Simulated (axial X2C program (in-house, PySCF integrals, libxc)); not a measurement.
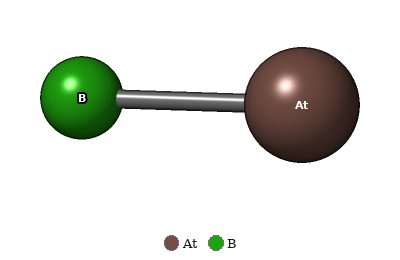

Fig. 1: The molecule at the reference distance of 2.486 Å.

**Relativistic diatomic calculation for AtB⁻**

- system: AtB⁻, single determinant with Ω = 1/2. The distance is the PBE0 minimum at charge −1.
- method: expectation values, HF and Kohn-Sham, two-component X2C with atomic mean-field Coulomb and Gaunt terms, At dyall-acv3z, B dyall-av3z (cores contracted) (axial X2C program (in-house, PySCF integrals, libxc))

### Summary

- outcome: converged; the levels of theory disagree widely; a filled level lies above zero
- hardware: 1 thread of Arm Neoverse V1, 24 GiB of memory available, shared host
- wall time: 5.7 s
- peak memory: 0.44 GiB

### Remarks

The highest filled level (PBE0, up to 0.77 eV) lies above zero. That is common for anions, where the functional's self-interaction leaves the outer electrons unbound; only the finite basis holds them, so such levels depend on it.

### Input file
```
{"zs": [85, 5], "q": -1, "bas": ["dyall-acv3z", "dyall-av3z"], "r0": 2.32, "levels": ["PBE0", "HF", "BHandHLYP", "r2SCAN", "BP86"], "nst": 3}
```

The line is the task of a batch: nuclear charges, charge, bases, the levels to run, a first guess of the distance and further settings. This report covers the levels named above. The log is that of the reference distance, started from orbitals converged before.

Launched within a batch (the task file carries these settings):
```bash
python <driver script> task.json out
```

### Log
```
two-component X2C + atomic mean field  PBE0
basis functions 222  fitting functions 1222  grid points 5081
iter        total energy     max residual
   1     -22909.475189736     6.17e-06
   2     -22909.475189739     4.98e-06
   3     -22909.475189740     2.76e-06
converged
one-electron -31438.14421691  Coulomb 8886.38007208  exact exchange -104.67871813  xc functional -320.52763168  nuclear repulsion 90.46673960  atomic mean-field constant -22.97143470
```

### Expectation values by level of theory

```
                                             quantity    PBE0      HF  BHandHLYP   r2SCAN      BP86
effective field for an electron dipole moment (GV/cm)    1.03   −2.35     −0.188    −2.52      1.10
           field gradient at the first nucleus (a.u.)    6.49    5.59       6.20     6.31      6.27
          field gradient at the second nucleus (a.u.)  0.0154  0.0700     0.0416  0.00758  −0.00555
                           A∥/gI, first nucleus (MHz)     646     345        527      598       740
                          A∥/gI, second nucleus (MHz)     126    85.3        108      103       116
```

Each column comes from one determinant, in a basis with contracted cores. The levels disagree widely: the effective field runs from −2.52 to 1.10 GV/cm and A∥/gI at the first nucleus runs from 345 to 740 MHz. They may not all have settled in the same state, and these values aren't reliable properties of the molecule.

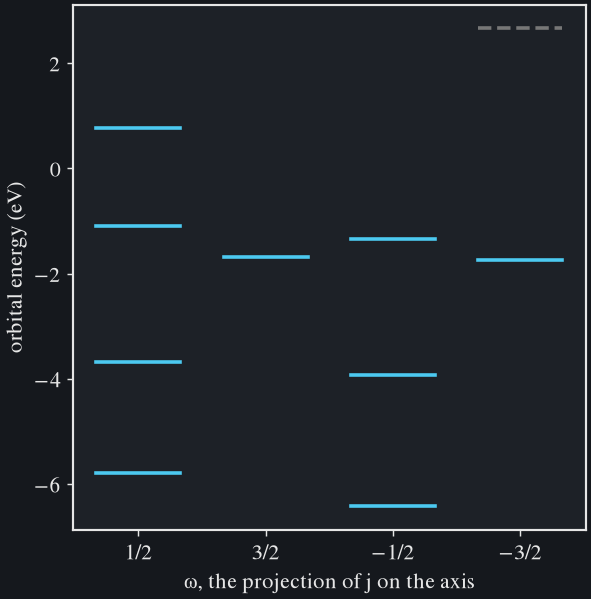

Fig. 2: Orbital energies (PBE0) near the frontier at 2.49 Å, filled (solid) and empty (dashed). The highest filled spinor (1/2; 80 % B p, 10 % At d) lies at 0.77 eV, the lowest empty one (−3/2; 84 % B p, 7 % At d) at 2.66 eV. A filled level above zero is held only by the finite basis .
